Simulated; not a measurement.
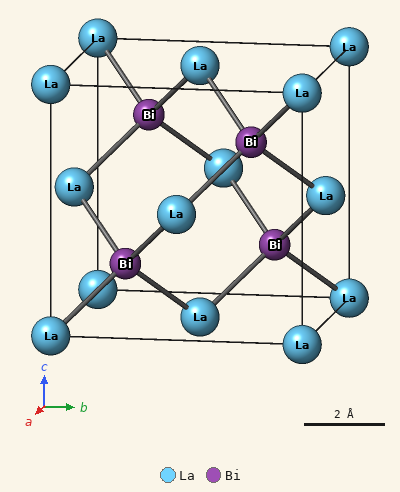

*The input geometry (ball-and-stick view of the cell 4 times as large as that of the calculation, set on its symmetry axes, seen slightly off an axis). An atom can appear more than once, as a periodic image.*

Near neighbours in the periodic cell (some may lie outside the picture): La has 4 Bi at 2.78 Å; Bi has 4 La at 2.78 Å.

Single-point calculation of LaBi

LaBi (F-43m, 2 atoms in the cell), computed with DFT, PBEsol, all-electron PAW with datasets made for the crystal, scalar-relativistic, no spin polarisation.

Its volume is 0.68 times that of the source entry. It belongs to a series of runs on one base structure; here: volume scaled by 0.68, crystal datasets.

### Log
```
hamiltonian.pseudopotentials.datasets: crystal makes datasets for this crystal and solves the spheres of its atoms anew in each pass: cutoff 260.0 eV, the density's 1040.0 eV; recipe 8d48edf6ad35.33, for an error of 0.50 meV an atom under PBE, 1.0 meV for the cell; an energy difference from a run of another recipe may be off by several times the error for the cell, under r2SCAN by more, where some 0.1 meV an atom stays at smaller errors; La in spheres of 1.376 Å, 11 of its electrons in bands; Bi in spheres of 1.376 Å, 23 of its electrons in bands
Engine: dft, aarch64-unknown-linux-gnu
Pseudopotentials: kind: all_electron
Pseudopotential: La, paw, valence charge 11, recommended cutoff 260 eV (normal), crystal/all_electron/pbesol/scalar/gaussian/La, Koelling and Harmon's equation, gaussian nucleus
Pseudopotential: Bi, paw, valence charge 23, recommended cutoff 260 eV (normal), crystal/all_electron/pbesol/scalar/gaussian/Bi, Koelling and Harmon's equation, gaussian nucleus
Functional definition: PBEsol
  exchange = pbesol_x
  correlation = pbesol_c
Crystal: 2 atoms, lattice volume = 66.052 Å³
Basis set: ecut = 260 eV, 609 PW (Γ), exchange–correlation on 48×48×48 points (8 copies of the dense FFT grid, shifted against one another)
Bands: 21, of which v1, the nominal top of the filled ones, is band 17 counted from 1 (16 counted from 0)
Symmetry: 24 space group operations
Space group: F-43m (ITA 216), of the structure as read, at distance tolerance 4.0e-5 Å
k-points: 56 of 1331 (time reversal used)
Non-local potential: La, projectors of the file, l = 0: 2, l = 1: 2, l = 2: 1, l = 3: 2
Non-local potential: Bi, projectors of the file, l = 0: 3, l = 1: 3, l = 2: 2
PAW form: soft (Blöchl's): semilocal exchange-correlation on the pseudo side does not see the compensation charge
PAW one-centre angular grid: La, 590 points (default); XC on its mesh's 1849 points in the sphere
PAW one-centre angular grid: Bi, 590 points (default); XC on its mesh's 1809 points in the sphere
Initial density: superposition of atomic densities (neutral atoms: chi_scale 0, normalization atom)
Initial wavefunctions: pseudopotential atomic-orbital guess
Functional: x = pbesol(κ = 0.804, μ = 0.12345679012345678), c = pbesol(β = 0.046)
iter 1 solved again at ethr=3.22e-3 eV; its pass at ethr=1.00e-1 eV (dr2=1.09e0 eV) is discarded
SCF iter   1: F=—  HF=-816570.260948 eV  |F-HF|=—  |Δ(HF+E_count)|=         —  Δρ=3.40e-2  dr2=1.14e0  ethr=3.22e-3  ⟨swp⟩=7.9  Hψ=6502  notcnv=0
preconditioner: auto → none  [insulator: Δε(μ)=1.037 eV  Ē_g=16.438 eV  σ=0.100 eV  W_gap=0.99  n_scr=14 (ndim 8)  ℏωp=22.4 eV  f_vac=0.000  D(μ)=0.02/eV (n_scr^D=0)  ε∞_Penn≈2.9]
the run starts again with another attempt (closed shells solved on their sites where possible, otherwise among the bands; spheres solved at energies with 0.5 times the usual spacing; recipe c76bacc2df1f.33; cutoff 260.0 eV, the density's 1040.0 eV; 99 passes left). Why: the norm of a band or of a sum of bands, with what the atoms' spheres take of it, is -1.154, and has to be over 0.02 (hamiltonian.pseudopotentials.dataset_attempts: first makes no other)
iter 1 solved again at ethr=3.22e-3 eV; its pass at ethr=1.00e-1 eV (dr2=1.09e0 eV) is discarded
SCF iter   1: F=—  HF=-816570.260948 eV  |F-HF|=—  |Δ(HF+E_count)|=         —  Δρ=3.40e-2  dr2=1.14e0  ethr=3.22e-3  ⟨swp⟩=7.9  Hψ=6502  notcnv=0
the run starts again with another attempt (closed shells among the bands, smaller spheres; recipe cc88bdba3dbb.33; cutoff 340.0 eV, the density's 1360.0 eV; 98 passes left). Why: the norm of a band or of a sum of bands, with what the atoms' spheres take of it, is -1.154, and has to be over 0.02 (hamiltonian.pseudopotentials.dataset_attempts: first makes no other)
Basis set: ecut = 340 eV, 941 PW (Γ), exchange–correlation on 60×60×60 points (8 copies of the dense FFT grid, shifted against one another)
Bands: 17, of which v1, the nominal top of the filled ones, is band 13 counted from 1 (12 counted from 0)
Non-local potential: Bi, projectors of the file, l = 0: 1, l = 1: 1, l = 2: 2
PAW one-centre angular grid: La, 590 points (default); XC on its mesh's 1809 points in the sphere
PAW one-centre angular grid: Bi, 590 points (default); XC on its mesh's 1769 points in the sphere
iter 1 solved again at ethr=4.30e-3 eV; its pass at ethr=1.00e-1 eV (dr2=1.12e0 eV) is discarded
SCF iter   1: F=—  HF=-816570.273522 eV  |F-HF|=—  |Δ(HF+E_count)|=         —  Δρ=3.49e-2  dr2=1.14e0  ethr=4.30e-3  ⟨swp⟩=6.6  Hψ=5731  notcnv=0
preconditioner: auto → none  [insulator: Δε(μ)=1.014 eV  Ē_g=16.448 eV  σ=0.100 eV  W_gap=0.99  n_scr=14 (ndim 8)  ℏωp=22.4 eV  f_vac=0.002  D(μ)=0.03/eV (n_scr^D=0)  ε∞_Penn≈2.9]
SCF iter   2: F=—  HF=-816569.871316 eV  |F-HF|=—  |Δ(HF+E_count)|=   4.02e-1  Δρ=1.36e-2  dr2=1.12e-1  ethr=4.30e-3  ⟨swp⟩=5.8  Hψ=2658  notcnv=0  defer=48
iter 3 solved again at ethr=1.67e-5 eV; its pass at ethr=4.32e-4 eV (dr2=4.34e-3 eV) is discarded
SCF iter   3: F=—  HF=-816569.831692 eV  |F-HF|=—  |Δ(HF+E_count)|=   3.96e-2  Δρ=2.62e-3  dr2=4.63e-3  ethr=1.67e-5  ⟨swp⟩=4.3  Hψ=4981  notcnv=0  defer=21
SCF iter   4: F=—  HF=-816569.830034 eV  |F-HF|=—  |Δ(HF+E_count)|=   1.66e-3  Δρ=9.73e-4  dr2=4.09e-4  ethr=1.67e-5  ⟨swp⟩=4.2  Hψ=2417  notcnv=0  defer=12
SCF iter   5: F=—  HF=-816569.829971 eV  |F-HF|=—  |Δ(HF+E_count)|=   6.37e-5  Δρ=3.48e-4  dr2=1.23e-4  ethr=1.57e-6  ⟨swp⟩=4.1  Hψ=2710  notcnv=0  defer=4
SCF iter   6: F=—  HF=-816569.829916 eV  |F-HF|=—  |Δ(HF+E_count)|=   5.43e-5  Δρ=6.79e-5  dr2=4.81e-6  ethr=4.73e-7  ⟨swp⟩=4.1  Hψ=2334  notcnv=0  defer=1
SCF iter   7: F=—  HF=-816569.829914 eV  |F-HF|=—  |Δ(HF+E_count)|=   2.09e-6  Δρ=1.87e-5  dr2=1.37e-7  ethr=1.85e-8  ⟨swp⟩=4.1  Hψ=2439  notcnv=0  defer=1
SCF iter   8: F=-816569.829914 eV  HF=-816569.829914 eV  |F-HF|=4.77e-9  |Δ(HF+E_count)|=   9.90e-9  Δρ=3.00e-6  dr2=6.20e-9  ethr=5.26e-10  ⟨swp⟩=3.6  Hψ=2350  notcnv=0  defer=1
SCF 1 converged in 8 iterations: F = -816569.829928 eV  dr2 = 6.20e-9
  Residual-converged pass: ⟨swp⟩=4.8  Hψ=3205  notcnv=0  max |occ|·‖R‖ = 5.2e-6 eV (tolerance 5.3e-6 eV)  dr2=5.40e-9  dr2_onsite=8.50e-9  max |Δocc| = 1.9e-8
  greatest PAW one-centre occupation: 0.965 electrons in one spin orbital (limit 2), on the Bi atom at site 1 (counted from 0), in its partial waves of l = 2
SCF converged after 8 iterations
Free energy (F): -816569.829928 eV
Harris-Foulkes:  -816569.829928 eV  (|F-HF|=4.77e-9)
Internal energy: -816569.821307 eV  (E = F + TS)
E sigma→0 (E₀):  -816569.825617 eV
Entropy (-TS):   -0.008621 eV (-4.310 meV/atom)
Past the cutoff: the bands carry plane waves up to 1.75 times it, of which those up to 1.5 times it add -0.000406 eV an atom, each by itself; the spheres take 0.000594 eV an atom off the energy for waves past 1.75 times it
By the cutoff:   a pressure is off by up to 0.007 GPa (1.2 times the spheres' own share and the shells' term, over an atom's volume, and 0.004 GPa: a bound that held against runs at twice the plane waves)
Past the cutoffs: a stress includes 0.0009 GPa for waves and charges beyond them, in addition to the slope of what the spheres take
In the spheres:  the bands' charges fall short by 3.0e-6 e at most (sound up to 1e-3)
Fermi energy:    14.789566 eV
--- Per-component energies (eV) ---
  E_band       = -32.264767
  E_kinetic    = 538.408658
  E_local      = -1810.861869  (includes V_loc(G=0)·N_el)
  E_nonlocal   = 372.829587
  E_hartree    = 756.768877
  E_xc         = -298.205871
  E_vxc        = -351.114158  (∫ρ·V_xc dr)
  E_paw        = -818802.643215  (= ΣΔE_a)
  E_vpaw       = -5045.834912  (= ΣTr[D̂ρ^β])
  E_ewald      = -2076.887227
  E_smearing   = -0.008621  (= −TS)
  E_closure    = 4750.769753  (closes the sum)
  Σ components = -816569.829928   (vs F -816569.829928, Δ=0.00e0)
  The terms above E_closure are by the made datasets' own strengths, without shells solved beside the bands.
--- Forces (eV/Å), atoms counted from 1 ---
  atom   1  La     0.00000000     0.00000000     0.00000000
  atom   2  Bi    -0.00000000     0.00000000     0.00000000
  max |Σ_I F_I| component: 1.48e-16 eV/Å
--- Stress (GPa, compression-positive) ---
       27.232098       0.000000      -0.000000
       -0.000000      27.232098       0.000000
       -0.000000       0.000000      27.232098
  P = ⅓ Tr σ = 27.2321 GPa (272.321 kbar)
--- Band table (eV; the first three rows and the last of 56) ---
  k-point 0: bands = ["-17.6343", "-7.6007", "-7.6007", "-7.6007", "-7.3968", "-7.3968", "-1.2303", "-1.2303", "-1.2303", "3.8234", "12.5089", "12.5089", "12.5089", "15.5582", "16.9898"]
  k-point 1: bands = ["-17.6322", "-7.5981", "-7.5981", "-7.5886", "-7.3969", "-7.3969", "-1.3226", "-1.2412", "-1.2412", "3.9297", "12.3889", "12.5629", "12.5629", "15.7989", "16.8066"]
  k-point 2: bands = ["-17.6264", "-7.5910", "-7.5910", "-7.5548", "-7.3971", "-7.3971", "-1.5567", "-1.2702", "-1.2702", "4.1952", "12.2053", "12.7018", "12.7018", "16.2430", "16.6188"]
  k-point 55: bands = ["-17.5986", "-7.5421", "-7.5370", "-7.4066", "-7.4038", "-7.3948", "-2.2487", "-1.6042", "-1.5367", "5.3213", "12.3294", "12.9706", "14.5019", "15.0771", "16.9364"]
```

This output came from the following input.

### The input
```yaml
crystal:
  lattice:
    - [0.0, 3.2083783799, 3.2083783799]
    - [3.2083783799, 0.0, 3.2083783799]
    - [3.2083783799, 3.2083783799, 0.0]
  atoms:
    - { symbol: La, position: [0.0, 0.0, 0.0] }
    - { symbol: Bi, position: [0.25, 0.25, 0.25] }
kpoints:
  mp_grid: { grid: [11, 11, 11] }
scf:
  occupations: { method: fermi_dirac, width: 0.1 }
hamiltonian:
  xc: pbesol
  pseudopotentials: { kind: all_electron, datasets: crystal }
output:
  forces: true
  stress: true
  eigenvalues: true
```

Run as:
```bash
dft run input.yaml --threads 1 --pin off --max-ram 2048MiB --backend cpu --events-out ev --progress --plain --runs-dir out
```

### Summary

| quantity | value |
| --- | --- |
| outcome | converged |
| space group (tolerance 0.01 Å) | F-43m (216) |
| electrons in bands (core shells apart) | 26 |
| free energy | −816569.8299 eV |
| Fermi energy | 14.790 eV |
| pressure | 27.23 GPa |
| largest force (length of the vector) | under 0.001 eV/Å |
| hardware | 1 thread of Arm Neoverse V2, 112 GiB of memory available, shared host |
| wall time | 35 s |
| peak memory | 0.71 GiB |

### Remarks

Spin–orbit coupling is left out, which matters for Bi. The cell is under a pressure of 27 GPa at this level, so it is not at its equilibrium volume.
